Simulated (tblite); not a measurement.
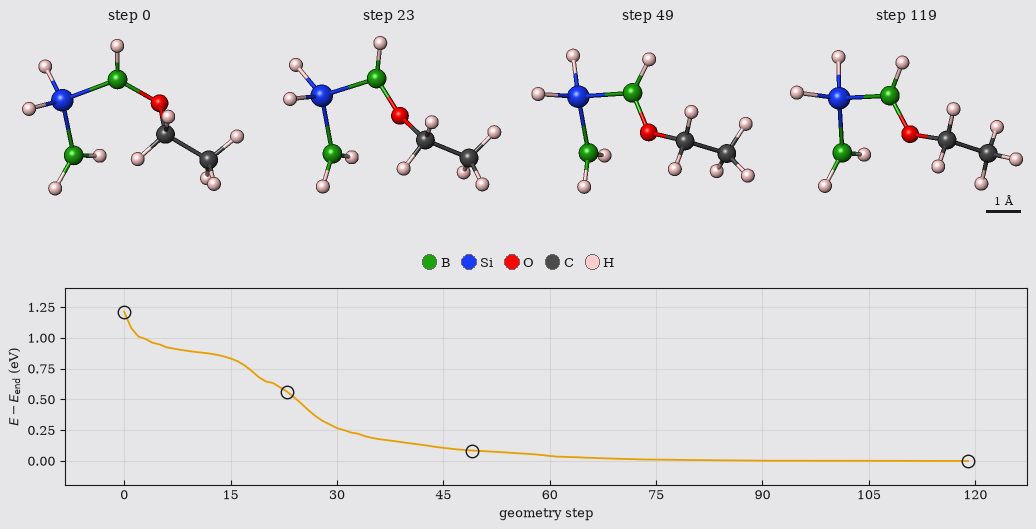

Frames of a relaxation of C$_{2}$H$_{10}$B$_{2}$OSi, marked on the history of the run. Style: ball-and-stick. Shown at a tilt.

The calculation used GFN2-xTB geometry optimisation, gas phase (tblite). 

Question: What happens along the run?

Answer: The energy falls by 1.213 eV in 119 geometry steps. The O atom moves most after the best rigid fit: 1.40 Å. Largest moves by element: O 1.40 Å, H 1.38 Å, B 0.55 Å, C 0.54 Å, Si 0.25 Å. Among the contacts that change: B–O 1.467 → 1.327 Å, B–Si 1.951 → 1.985 Å, H–Si 1.455 → 1.484 Å, C–H 1.116 → 1.098 Å. Among the angles between lasting bonds that change: B–O–C 107.7° → 125.4°, H–Si–H 109.6° → 100.2°, B–Si–H 108.8° → 114.5°. Groups turn about B–O by about 90°, C–O by about 70°, B–Si by about 25°. From step 0 to 23: the O atom moves most (0.79 Å), energy −0.652 eV. From step 23 to 49: an H atom moves most (0.67 Å), energy −0.477 eV. From step 49 to 119: an H atom moves most (0.67 Å), energy −0.085 eV.

Timing: the GFN2-xTB geometry optimisation behind this (16 atoms in its input) took 0.6 s (wall time) on one thread of Arm Neoverse V2, with a peak memory of 0.18 GiB. The host was shared with other jobs.
